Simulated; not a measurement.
**Atomic calculation, with input and output: Ds**

System: atomic darmstadtium (Ds) in the configuration [Rn] 5f14 6d8 7s2.
Method: scalar-relativistic Kohn-Sham, PBE, spin-unpolarised, spherical densities, finite nucleus (the in-house radial solver).

**Input file**
```
Z 110
configuration [Rn] 5f14 6d8 7s2
relativity scalar-relativistic
functional pbe,pbe
spin unpolarised
nucleus finite rms 6.0522 fm
c 137.035999084
```

Energies in input and log are in hartree, lengths in bohr (the nuclear radius in fm).

Hardware: 1 thread of Arm Neoverse N1, 69 GiB of memory available, shared host.

The run was one of a batch that the task file lists, launched with:
```bash
python <driver script> task.json out
```

**The program's output**
```
1s      1   2.0000       -6722.18158992
2s      1   2.0000       -1356.03797052
2p      1   6.0000       -1032.27742030
3s      1   2.0000        -361.38495402
3p      1   6.0000        -274.76080013
3d      1  10.0000        -220.03408043
4s      1   2.0000        -101.93751564
4p      1   6.0000         -73.88462522
4d      1  10.0000         -53.04862875
4f      1  14.0000         -33.40579977
5s      1   2.0000         -25.76680821
5p      1   6.0000         -16.49298855
5d      1  10.0000          -8.98541786
5f      1  14.0000          -2.10505506
6s      1   2.0000          -4.39530746
6p      1   6.0000          -1.98767080
6d      1   8.0000          -0.24353361
7s      1   2.0000          -0.31166646
Etot -44674.37134833761
Ekin 58205.65456549128
Encl -118238.69154291219
Eh 16017.81927663695
Exc -659.1536475536503
err 1.117983116491769e-09
it 15
```

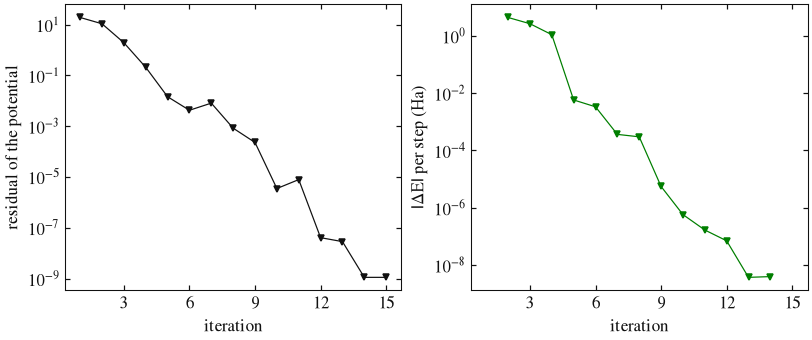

Figure 1. Convergence: residual of the potential and change of the energy from step to step (the smallest changes aren't drawn) against the iteration. The residual comes down, with one marked jump up, by a factor of about 2, at step 11. It goes from 19 to 1.1×10⁻⁹ in 15 steps.

**Orbitals**

| orbital | occupation | energy (eV) | ⟨r⟩ (bohr) | outer maximum (bohr) |
| --- | --- | --- | --- | --- |
| 1s | 2 | −182919.9 | 0.01016 | 0.00554 |
| 2s | 2 | −36899.7 | 0.04262 | 0.0355 |
| 2p | 6 | −28089.7 | 0.04255 | 0.0326 |
| 3s | 2 | −9833.8 | 0.1111 | 0.103 |
| 3p | 6 | −7476.6 | 0.1202 | 0.111 |
| 3d | 10 | −5987.4 | 0.1107 | 0.0915 |
| 4s | 2 | −2773.9 | 0.2371 | 0.227 |
| 4p | 6 | −2010.5 | 0.2647 | 0.253 |
| 4d | 10 | −1443.5 | 0.2733 | 0.256 |
| 4f | 14 | −909.018 | 0.2601 | 0.216 |
| 5s | 2 | −701.151 | 0.4699 | 0.455 |
| 5p | 6 | −448.797 | 0.5419 | 0.519 |
| 5d | 10 | −244.506 | 0.6136 | 0.571 |
| 6s | 2 | −119.602 | 0.9741 | 0.911 |
| 5f | 14 | −57.281 | 0.7514 | 0.639 |
| 6p | 6 | −54.087 | 1.226 | 1.11 |
| 7s | 2 | −8.481 | 2.609 | 2.20 |
| 6d | 8 | −6.627 | 1.898 | 1.48 |

**Slater integrals of the outer shells (hartree)**

| integral | value |
| --- | --- |
| F0(6d,6d) | 0.4792 |
| F2(6d,6d) | 0.2487 |
| F4(6d,6d) | 0.1644 |
| F0(6d,7s) | 0.3906 |
| G2(6d,7s) | 0.1412 |
| F0(6d,6p) | 0.5653 |
| F2(6d,6p) | 0.2672 |
| G1(6d,6p) | 0.2936 |

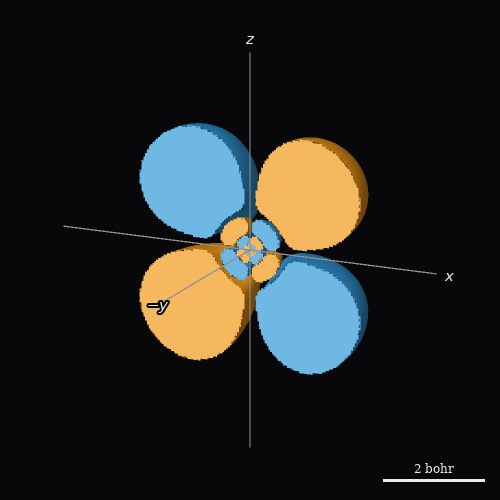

Figure 2. The 6d(xz) orbital. The radial function comes from the spherical calculation and is multiplied by a real spherical harmonic; the overall sign is chosen so that the largest lobe of P(r) is positive; at the scalar-relativistic level it is the large component. The surface of constant |ψ| that holds about 80 % of the electron is drawn, orange where ψ is positive and blue where it is negative, with the half in front of the xz plane cut away and the cut face painted. It has the nodal planes xy and yz and 3 radial nodes, at r = 0.121, 0.310 and 0.737 bohr. The outermost maximum of P² lies at 1.48 bohr, ⟨r⟩ = 1.90 bohr, 90 % of the charge lies within 2.93 bohr, and the eigenvalue is −6.63 eV, with 8 electrons in the shell.

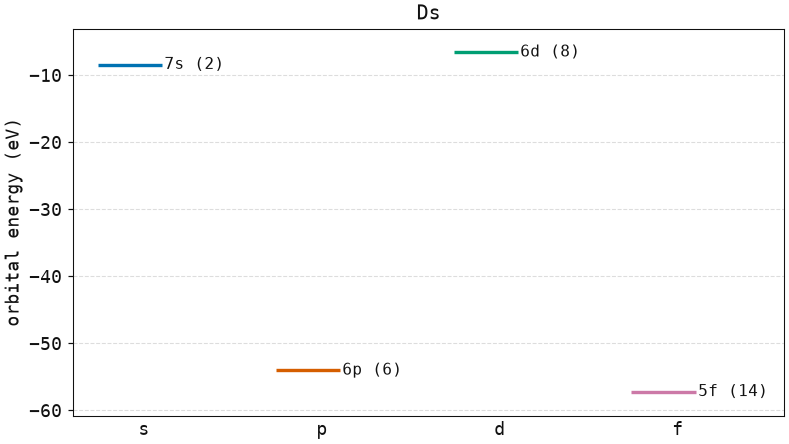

Figure 3. The outer levels are drawn by angular momentum (occupations in brackets). The highest occupied level is 6d at −6.63 eV. From the top down the occupied levels run 6d (−6.63 eV), 7s (−8.48 eV), 6p (−54.1 eV), 5f (−57.3 eV).

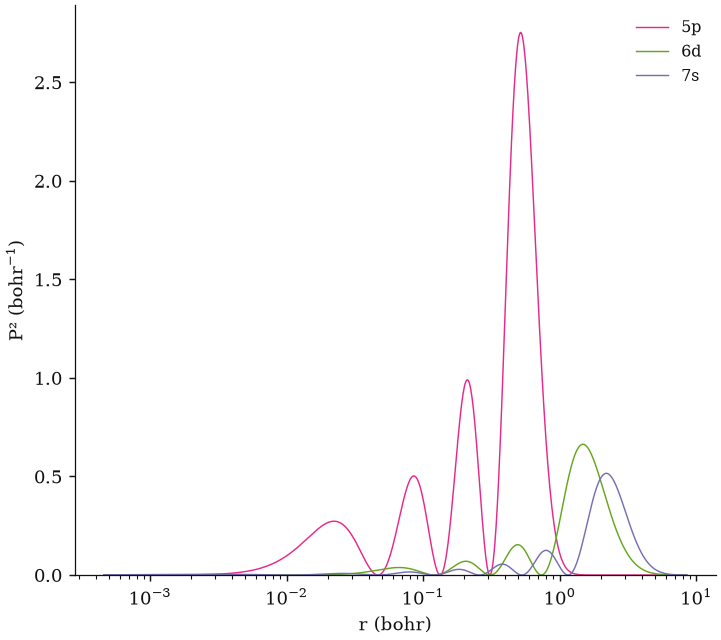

Figure 4. The radial probability densities P² of 5p, 6d and 7s. 5p: outer maximum at 0.519 bohr, ⟨r⟩ = 0.542 bohr, 3 nodes, eigenvalue −448.8 eV; 6d: outer maximum at 1.48 bohr, ⟨r⟩ = 1.90 bohr, 3 nodes, eigenvalue −6.63 eV; 7s: outer maximum at 2.20 bohr, ⟨r⟩ = 2.61 bohr, 6 nodes, eigenvalue −8.48 eV.

**Key numbers**

- outcome: converged
- total energy: −44674.3713 hartree
- kinetic energy: 58205.6546 hartree
- electron–nucleus energy: −118238.6915 hartree
- Hartree energy: 16017.8193 hartree
- exchange–correlation energy: −659.153648 hartree
- radius at density 0.001 e/bohr³: 4.45 bohr
- SCF iterations: 15

The run behind this took 0.26 s (wall time) on one thread of Arm Neoverse N1. The machine was shared, so the time is rough.
